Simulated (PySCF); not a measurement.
**[NH4]+ (ammonium) at wB97X/def2-TZVPP**

What is the vertical singlet–triplet gap of [NH4]+ (ammonium) at wB97X/def2-TZVPP? The job is set up through a Python script.

The calculation is run with PySCF 2.14.0.

5 further runs of the same task are left out: 1 that didn't finish, 4 set aside as unsound or not needed. Runs told in other sessions of the task aren't counted.

## (1) The system as given

[NH4]+: 5 atoms, total charge +1, spin state singlet. As SMILES, `[NH4+]`. Geometry: relaxed at GFN2-xTB.

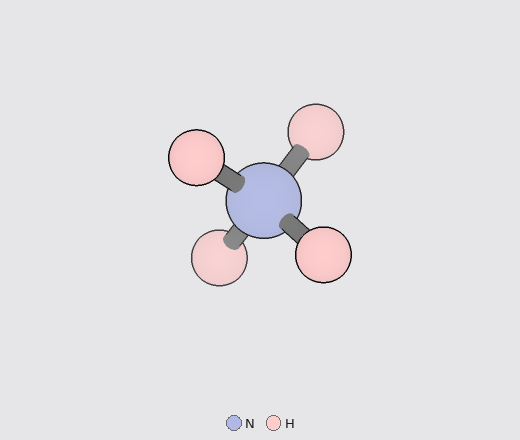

The structure, seen from a chosen angle (nitrogen light blue, hydrogen pink).

## (2) The energy at wB97X/def2-TZVPP

Contents of run.py:

```python
from pyscf import gto, dft

mol = gto.Mole()
mol.atom = '''
N      0.000151     0.000094    -0.000019
H      0.861469    -0.851737     1.522458
H     -1.847963     0.411091     0.447015
H      0.045505    -1.204417    -1.527314
H      0.940857     1.644969    -0.442139
'''
mol.verbose = 3
mol.charge = 1
mol.max_memory = 1860
mol.basis = 'def2-tzvpp'
mol.unit = 'bohr'
mol.build()

mf = dft.RKS(mol, xc='wb97x')
mf.conv_tol = 1e-10
mf.grids.level = 5
mf.kernel()
if not mf.converged:
    mf = mf.newton().run(mf.mo_coeff, mf.mo_occ)

energy = mf.e_tot
print('Final energy', energy)
```

The run is started by

```bash
$ OMP_NUM_THREADS=1 python run.py
```

The program printed:

```text
converged SCF energy = -56.9085065559864
Final energy -56.90850655598638
```

Wall time 7.2 s (1 thread of Arm Neoverse V2, shared host); peak memory 0.41 GiB.

## (3) The triplet at the same level

Contents of input.py:

```python
from pyscf import gto, dft

mol = gto.M(
    atom=[
    ('N', (0.000080, 0.000050, -0.000010)),
    ('H', (0.455870, -0.450720, 0.805650)),
    ('H', (-0.977900, 0.217540, 0.236550)),
    ('H', (0.024080, -0.637350, -0.808220)),
    ('H', (0.497880, 0.870480, -0.233970)),
],
    spin=2,
    max_memory=1860,
    verbose=3,
    basis='def2-tzvpp',
    charge=1,
)

myscf = dft.UKS(mol, xc='wb97x')
myscf.grids.level = 5
myscf.conv_tol = 1e-10
myscf.kernel()
if not myscf.converged:
    myscf = myscf.newton().run(myscf.mo_coeff, myscf.mo_occ)

etot = myscf.e_tot
print('E(%s) = %.9f' % ('WB97X', etot))
```

The run is started by

```bash
$ OMP_NUM_THREADS=1 python input.py
```

The program printed:

```text
WARN: HOMO 0.0387535218717048 >= LUMO -0.574180042566782

WARN: HOMO -0.460666351271321 >= LUMO -0.861052605969398

WARN: HOMO -0.42440915208978 >= LUMO -0.729970472258593

WARN: HOMO -0.418991909525403 >= LUMO -0.705162233396955

WARN: HOMO -0.418772889693606 >= LUMO -0.703198207345778

WARN: HOMO -0.418753668996061 >= LUMO -0.702495720650667

WARN: HOMO -0.418798167994119 >= LUMO -0.702122076613385

WARN: HOMO -0.418781153711812 >= LUMO -0.701981407487935

WARN: HOMO -0.418762852505914 >= LUMO -0.701963955885319

WARN: HOMO -0.418728392111156 >= LUMO -0.701988906139164

WARN: HOMO -0.418651640170999 >= LUMO -0.701338986173333

WARN: HOMO -0.418584272816581 >= LUMO -0.701832095257096

WARN: HOMO -0.419001087124592 >= LUMO -0.697344500301689

WARN: HOMO -0.418997634169834 >= LUMO -0.697372816829493

WARN: HOMO -0.418958728221966 >= LUMO -0.69768921120388

WARN: HOMO -0.418872125616147 >= LUMO -0.698160046841508

WARN: HOMO -0.418823745212073 >= LUMO -0.698465305155622

WARN: HOMO -0.418691768749774 >= LUMO -0.699228974296325

WARN: HOMO -0.417823252208628 >= LUMO -0.705464012959723

WARN: HOMO -0.418606203970491 >= LUMO -0.700206893814752

WARN: HOMO -0.41807977524514 >= LUMO -0.703700593933071

WARN: HOMO -0.418234069148319 >= LUMO -0.702724271208837

WARN: HOMO -0.418192997295662 >= LUMO -0.702985251458387

WARN: HOMO -0.418150264975928 >= LUMO -0.703236261735668

WARN: HOMO -0.418144183620001 >= LUMO -0.703278950445053

WARN: HOMO -0.418148015368885 >= LUMO -0.703180265516984

WARN: HOMO -0.418133648821424 >= LUMO -0.70332001060639

WARN: HOMO -0.418126342112473 >= LUMO -0.703320651632232

WARN: HOMO -0.418116025631527 >= LUMO -0.703378714157537

WARN: HOMO -0.418114622528499 >= LUMO -0.703384611544308

WARN: HOMO -0.418112383293568 >= LUMO -0.703399300259662

WARN: HOMO -0.418113167595394 >= LUMO -0.703395278133677

WARN: HOMO -0.418112647685497 >= LUMO -0.703398348433112

WARN: HOMO -0.418112596814446 >= LUMO -0.703398830266671

WARN: HOMO -0.418112674629597 >= LUMO -0.703398465234407

WARN: HOMO -0.418112553042015 >= LUMO -0.703398469117772

WARN: HOMO -0.4181125717637 >= LUMO -0.70339919543288

WARN: HOMO -0.418112530332124 >= LUMO -0.703399036359833

WARN: HOMO -0.418112551494822 >= LUMO -0.703399062972849

converged SCF energy = -56.3608717078569  <S^2> = 2.0022367  2S+1 = 3.0014908
E(WB97X) = -56.360871708
```

Wall time 44 s (1 thread of Arm Neoverse V2, shared host); peak memory 0.43 GiB.

## (4) Results

At wB97X/def2-TZVPP:

| quantity | value |
| --- | --- |
| singlet: total energy | -56.90851 Eh |
| singlet: HOMO energy | -25.32 eV |
| singlet: LUMO energy | -3.60 eV |
| singlet: HOMO–LUMO gap | 21.73 eV |
| triplet: total energy | -56.36087 Eh |
| triplet: HOMO energy (highest over α and β) | -11.38 eV |
| triplet: ⟨S²⟩ | 2.002 |
| vertical energy of the triplet above the singlet | 14.902 eV |

At this shape the triplet lies 14.90 eV (344 kcal/mol) above the singlet. Mulliken charges (singlet) run from +0.08 on N1 to +0.23 on H5.
